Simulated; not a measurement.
# SrCaC4 (Ca on 50 % of the Sr sites, one arrangement): spectral function in the small cell's zone, part 4 of 4

Wanted: the spectral function A(k,E) of SrCaC4 (Ca on 50 % of the Sr sites, one arrangement) along the parent's path.

DFT, PBEsol, plane-wave PAW, default files, scalar-relativistic.

So far. Step 3 (Effective bands): The largest force component on a free atom is 0.006 eV/Å, so the atoms are at rest for these settings too.

The structure was built from a prototype and need not be the compound's stable phase.

### Step 4. Before relaxation (continued)

Simulated valence spectra by photon energy, shown to 13 eV, since a deeper line would dwarf them at some energies; the 100 % can be that line's tail at the edge; this run's widths, added to any smearing of the DOS itself: Gaussian 0.3 eV, Lorentzian 0.05 eV plus 0.05 an eV of depth. The intensity by binding energy, zero at the valence-band maximum; values in % of the maximum within 13 eV:

```csv
binding energy (eV),21.2 eV,150 eV,600 eV,1486.7 eV,5950 eV
-1,0.604,1.08,1.09,1.18,1.30
0,21.8,37.5,24.2,20.2,19.1
1,20.8,21.1,9.72,7.80,8.59
2,67.7,72.3,34.3,26.2,24.8
3,37.5,74.5,56.4,50.6,54.2
4,2.01,4.15,3.86,4.00,4.54
5,0.518,1.48,2.05,2.48,2.86
6,0.259,1.20,2.09,2.68,3.15
7,0.158,1.27,2.45,3.24,3.86
8,0.107,1.55,3.12,4.18,5.02
9,0.0777,2.16,4.28,5.76,6.97
10,0.0589,3.61,6.60,8.76,10.6
11,0.0463,8.94,13.3,16.5,19.3
12,-,67.2,71.4,72.1,72.2
```

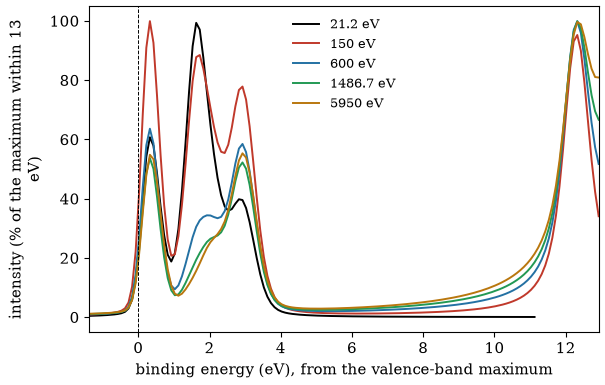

Intensity against binding energy.

Spectra as before, but with a recipe of its own (widths, and in some runs the light), which changes peak heights and what is resolved: Gaussian 0.3 eV, Lorentzian 0.05 eV plus 0.05 times the binding energy, linear light, analyser at 30°, Fermi edge at 300 K; some photon energies differ too.

The two runs compared:

```csv
quantity,this run,base run,difference
gap on the k-mesh (eV),2.3606,1.8620,0.499
```

The two runs differ clearly in the gap on the k-mesh: 2.36 eV against 1.86 eV.

### Step 5. Another try

In this try the input is made faulty on purpose, to show what that does.

This step: DFT, PBEsol, plane-wave PAW, default files, scalar-relativistic; changed: crystal.atoms[0].spin = 2.0, scf.max_iter = 50.

input.yaml reads:

```yaml
crystal:
  lattice:
    - [6.8205777678, 0.0, 0.0]
    - [0.0, -8.6306722932, 0.0]
    - [2.2363278701, 4.3153361466, -7.1942815194]
  atoms:
    - { symbol: Sr, position: [0.5, 0.4669267698, 0.25], spin: 2.0 }
    - { symbol: Sr, position: [0.5, 0.9669267698, 0.25] }
    - { symbol: Ca, position: [0.0, 0.7186252114, 0.25] }
    - { symbol: Ca, position: [0.0, 0.2186252114, 0.25] }
    - { symbol: Ca, position: [0.5, 0.0313747886, 0.75] }
    - { symbol: Ca, position: [0.5, 0.5313747886, 0.75] }
    - { symbol: Sr, position: [0.0, 0.2830732302, 0.75] }
    - { symbol: Sr, position: [0.0, 0.7830732302, 0.75] }
    - { symbol: C, position: [0.2590535643, 0.7948878165, 0.4350452125] }
    - { symbol: C, position: [0.2590535643, 0.2948878165, 0.4350452125] }
    - { symbol: C, position: [0.7888299167, 0.0428613874, 0.4461488396] }
    - { symbol: C, position: [0.7888299167, 0.5428613874, 0.4461488396] }
    - { symbol: C, position: [0.7409464357, 0.6098426039, 0.0649547875] }
    - { symbol: C, position: [0.7409464357, 0.1098426039, 0.0649547875] }
    - { symbol: C, position: [0.2111700833, 0.8467125478, 0.0538511604] }
    - { symbol: C, position: [0.2111700833, 0.3467125478, 0.0538511604] }
    - { symbol: C, position: [0.7111700833, 0.7071386126, 0.5538511604] }
    - { symbol: C, position: [0.7111700833, 0.2071386126, 0.5538511604] }
    - { symbol: C, position: [0.2409464357, 0.9551121835, 0.5649547875] }
    - { symbol: C, position: [0.2409464357, 0.4551121835, 0.5649547875] }
    - { symbol: C, position: [0.2888299167, 0.9032874522, 0.9461488396] }
    - { symbol: C, position: [0.2888299167, 0.4032874522, 0.9461488396] }
    - { symbol: C, position: [0.7590535643, 0.1401573961, 0.9350452125] }
    - { symbol: C, position: [0.7590535643, 0.6401573961, 0.9350452125] }
kpoints:
  mp_grid: { grid: [6, 4, 4] }
scf:
  occupations: { method: fermi_dirac, width: 0.05 }
  n_extra_bands: 25
  max_iter: 50
hamiltonian:
  xc: pbesol
  pseudopotentials: { kind: paw }
output:
  forces: true
  stress: true
  eigenstates:
    kpoints:
      - [0.0, 0.0, 0.0]
      - [0.0, -0.359745, 0.1798725]
      - [0.0, 0.28051, 0.359745]
      - [0.0, -0.079235, -0.4603825]
      - [0.0, -0.43898, -0.28051]
      - [0.0, -0.28051, 0.140255]
      # [... 10 more points ...]
      - [0.0, 0.339494, -0.169747]
      - [0.0, -0.330253, -0.3348735]
    e_range: [-9.0, 4.0]
    unfold: { supercell_matrix: [[1, 1, 0], [2, -2, 0], [-1, 1, -1]] }
```

The run is started by

```sh
dft run input.yaml --threads 8 --pin off --max-ram 12288MiB --backend cpu --events-out ev --progress --plain --runs-dir out
```

Numbers of over 12 decimals in the logs are rounded to 6 here.

The log of the run:

```text
Error: inconsistent input (magnetization.spin_polarized): false but per-atom `spin:`, `per_species`, `initial_magnetization`, `magnetic_field`, or `spin_locking` is set
```

Elapsed: 0.02 s, on 8 threads of Intel Xeon at 2.60GHz (Ice Lake), shared host; peak memory 0.044 GiB.

The run ended with an error.

The program's message: “Error: inconsistent input (magnetization.spin_polarized): false but per-atom `spin:`, `per_species`, `initial_magnetization`, `magnetic_field`, or `spin_locking` is set”

The change that led to it: crystal.atoms[0].spin = 2.0.

### Step 6. What came out

```
least gap of the main run, on its meshes and path                                                       : 1.86 eV
valence top among the solved points                                                                     : 0.00 eV, weight 0.50 at (0.75, 0.25, 0.00) of the small cell's zone
conduction bottom among the solved points                                                               : 1.86 eV, weight 0.97 at (0.50, 0.50, 0.00) of the small cell's zone
weight of the stored levels near the edges (6 eV each way at most) held by levels of under half a state : 15 %, in 8.1 levels a point
strongest listed peak within 13 eV of the zero, at 1486.7 eV                                            : 11.9 eV binding, mostly C 2s
strongest listed peak within 13 eV of the zero, at 21.2 eV                                              : 1.4 eV binding, mostly C 2p
```

In SrCaC4 (Ca on 50 % of the Sr sites, one arrangement), 65 % of the unfolded weight of the stored levels near the edges (6 eV each way at most) lies in levels of weight 0.8 or more, which follow one band of the small cell, and 15 % in levels under 0.5; close or degenerate levels can share a band's weight without a visible splitting, and the cell has a gap of 1.86 eV. At 21.2 eV the valence spectrum has its highest listed peaks within 10.8 eV at 0.6 eV (C 2p), 1.4 eV (C 2p) and 3.4 eV (C 2p). At 1486.7 eV the valence spectrum has its highest listed peaks within 13 eV at 0.5 eV (C 2s), 3.5 eV (C 2s) and 11.9 eV (C 2s), and the deeper Sr 4p line at 15.1 eV is higher still (without the spin–orbit splitting that a measurement shows). The shell named is the one with most of the intensity, cross sections included, not always the one with most states there. With atoms on the ideal sites, the gap moves from 1.86 to 2.36 eV. Semilocal Kohn–Sham gaps are too small. Point labels of the unfolded spectra are those of the small cell's ideal zone; band tables of other cells use their own zones, and a strained cell shifts the points a little. One cell of 24 atoms and one direction of each star were sampled; over many such cells the split levels would merge into broadened bands.

[Logs are printed without paths, hosts, clocks, repeated set-up lines and the standing remarks that a program may print on its own settings, such as how far it seeks lower states.]

[Hosts, paths, dates, database ids (printed as entryN), source tags and the programs' standing remarks are cut or masked in the printed files.]

[Maps of the electrostatic potential energy from the program leave out the sawtooth potential of an applied field or a dipole correction, so their vacuum need not be flat; work functions include it.]
